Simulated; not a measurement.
The system is NaH (model cell, started as NiAs type), space group P6_3/mmc.

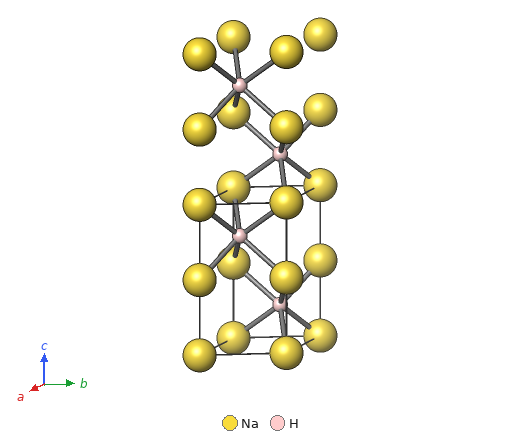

The structure (sodium yellow, hydrogen pink). Bonds to atoms that aren't drawn are left out. 1×1×2 cells are drawn. Some periodic images of atoms are drawn too.

It takes space group P6_3/mmc (No. 194, hexagonal). Conventional cell: a = 3.345 Å, b = 3.345 Å, c = 5.886 Å, α = 90.00°, β = 90.00°, γ = 120.00°. Nearest to Na lie 6 H at 2.43 Å. Nearest to H lie 6 Na at 2.43 Å. Farther neighbours are not listed.

```
Na H
1.0
     3.34454    0.00000    0.00000
    -1.67227    2.89645    0.00000
     0.00000    0.00000    5.88611
Na H
2 2
Direct
  0.00000 0.00000 0.00000
  0.00000 0.00000 0.50000
  0.33333 0.66667 0.25000
  0.66667 0.33333 0.75000
```

Computed with an electronic-structure code: DFT PBE, scalar-relativistic, plane waves, PAW; PAW set soft_1. Run with cutoff 420 eV, 9×9×4 k-mesh, fixed occupations, PAW set soft 1. The starting cell was built on a prototype and not taken from a measurement, so the phase need not exist.

**Question.** Predict the Born charge (rows field, columns displacement).

Neutrality makes the Born charges add up to zero. The most electronegative element, H, alone carries negative charge. Symmetry leaves 2 kinds of site among the 4 atoms, and equivalent atoms share their principal values. Mean Born charge (rows field, columns displacement): Na1 0.9732, H3 -0.9732 e.

Born charge (rows field, columns displacement) (e), principal values of the symmetric part by kind of site:

| atom | atoms with these values | low | middle | high | mean |
| --- | --- | --- | --- | --- | --- |
| Na1 | 2 | 0.9689 | 0.9689 | 0.9819 | 0.9732 |
| H3 | 2 | -0.9819 | -0.9689 | -0.9689 | -0.9732 |

In full for H3:

```
-0.9689  0.0000  0.0000
 0.0000 -0.9689  0.0000
 0.0000  0.0000 -0.9819
```

Measured cost: 3.1 min on 4 threads of Arm Neoverse V1, shared host (DFPT phonons and Raman tensors, PBE, NaH, 4 atoms, k-mesh 9×9×4, cutoff 420 eV).

[Logs are printed without paths, hosts, clocks, repeated set-up lines and the standing remarks that a program may print on its own settings, such as how far it seeks lower states.]

[Hosts, paths, dates, database ids (printed as entryN), source tags and the programs' standing remarks are cut or masked in the printed files.]
